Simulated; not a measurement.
## Fl: atomic calculation

- system: the neutral flerovium atom in the configuration [Rn] 5f14 6d10 7s2 7p1.5 7d0.5.
- method: scalar-relativistic Kohn-Sham, AM05, spin-unpolarised, spherical densities, point nucleus (the in-house radial solver)

Input:
```
Z 114
configuration [Rn] 5f14 6d10 7s2 7p1.5 7d0.5
relativity scalar-relativistic
functional am05,am05
spin unpolarised
nucleus point
c 137.035999084
```

Energies in input and log are in hartree, lengths in bohr.

Launched within a batch (the task file carries these settings):
```bash
python <driver script> task.json out
```

The program's output:
```
1s      1   2.0000       -7488.61506956
2s      1   2.0000       -1539.81725705
2p      1   6.0000       -1128.79842959
3s      1   2.0000        -414.25229011
3p      1   6.0000        -305.21263709
3d      1  10.0000        -243.99676057
4s      1   2.0000        -119.49577692
4p      1   6.0000         -84.37214355
4d      1  10.0000         -61.11553800
4f      1  14.0000         -39.83666540
5s      1   2.0000         -31.72450419
5p      1   6.0000         -19.98976945
5d      1  10.0000         -11.45662671
5f      1  14.0000          -3.69450670
6s      1   2.0000          -6.15530059
6p      1   6.0000          -2.93427585
6d      1  10.0000          -0.71484264
7s      1   2.0000          -0.66521404
7p      1   1.5000          -0.18190988
7d      1   0.5000          -0.01658716
Etot -49413.64139528743
Ekin 68165.65977072687
Encl -134296.73850362195
Eh 17405.281729776667
Exc -687.8443921690139
err 2.051946608814354e-08
it 54
```

Orbitals:

```
orbital  occupation  energy (eV)  ⟨r⟩ (bohr)  outer maximum (bohr)
     1s           2    −203775.6    0.009360               0.00491
     2s           2     −41900.6     0.03945                0.0327
     2p           6     −30716.2     0.04061                0.0311
     3s           2     −11272.4      0.1035                0.0955
     3p           6      −8305.3      0.1146                 0.105
     3d          10      −6639.5      0.1060                0.0876
     4s           2      −3251.6      0.2209                 0.212
     4p           6      −2295.9      0.2513                 0.241
     4d          10      −1663.0      0.2596                 0.244
     4f          14      −1084.0      0.2459                 0.205
     5s           2     −863.268      0.4345                 0.422
     5p           6     −543.949      0.5084                 0.489
     5d          10     −311.751      0.5722                 0.537
     6s           2     −167.494      0.8769                 0.829
     5f          14     −100.533      0.6729                 0.589
     6p           6      −79.846       1.105                  1.02
     6d          10      −19.452       1.542                  1.29
     7s           2      −18.101       2.129                  1.86
     7p         1.5       −4.950       3.386                  2.76
     7d         0.5       −0.451       14.33                  13.5
```

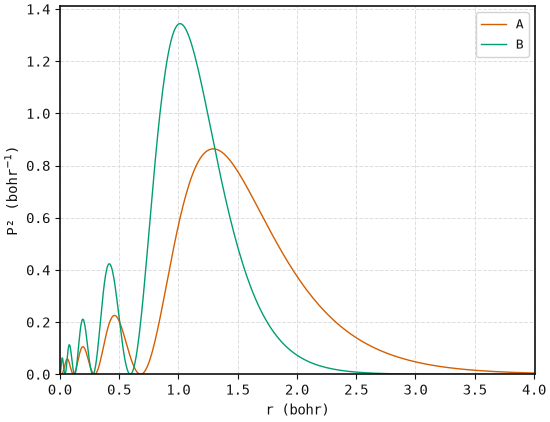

Figure 1. The radial probability densities P² of 6d and 6p. A is 6d; B is 6p. 6p: outer maximum at 1.02 bohr, ⟨r⟩ = 1.11 bohr, 4 nodes, eigenvalue −79.8 eV; 6d: outer maximum at 1.29 bohr, ⟨r⟩ = 1.54 bohr, 3 nodes, eigenvalue −19.5 eV. The innermost lobes are too small to be seen at this scale.

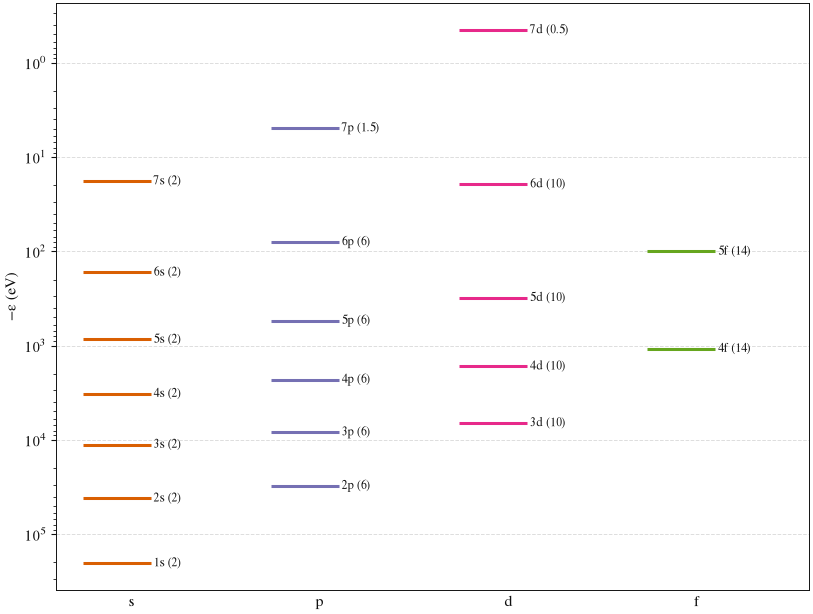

Figure 2. All occupied levels, on a logarithmic scale of binding energy, are drawn by angular momentum (occupations in brackets). The highest occupied level is 7d at −0.451 eV. The highest 4 occupied levels, from the top down, are 7d (−0.451 eV), 7p (−4.95 eV), 7s (−18.1 eV), 6d (−19.5 eV).

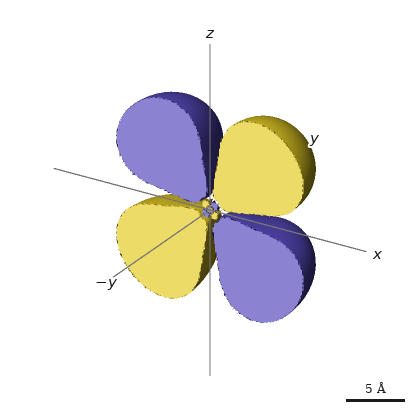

Figure 3. The 7d(xz) orbital. The surface of constant |ψ| that holds about 80 % of the electron is drawn, yellow where ψ is positive and blue where it is negative, with the half in front of the xz plane cut away and the cut face painted. The radial function comes from the spherical calculation and is multiplied by a real spherical harmonic; the overall sign is chosen so that the largest lobe of P(r) is positive; at the scalar-relativistic level it is the large component. It has the nodal planes xy and yz and 4 radial nodes, at r = 0.116, 0.292, 0.674 and 2.00 bohr; only the outermost can be made out at this scale. The outermost maximum of P² lies at 13.5 bohr, ⟨r⟩ = 14.3 bohr, 90 % of the charge lies within 20.9 bohr, and the eigenvalue is −0.451 eV, with 0.5 electrons in the shell.

Summary:

- outcome: converged
- total energy: −49413.6414 hartree
- kinetic energy: 68165.6598 hartree
- electron–nucleus energy: −134296.7385 hartree
- Hartree energy: 17405.2817 hartree
- exchange–correlation energy: −687.844392 hartree
- radius at density 0.001 e/bohr³: 4.57 bohr
- SCF iterations: 54
- hardware: 1 thread of Intel Xeon @ 2.50GHz, 149 GiB of memory available, shared host
- wall time: 1.2 s
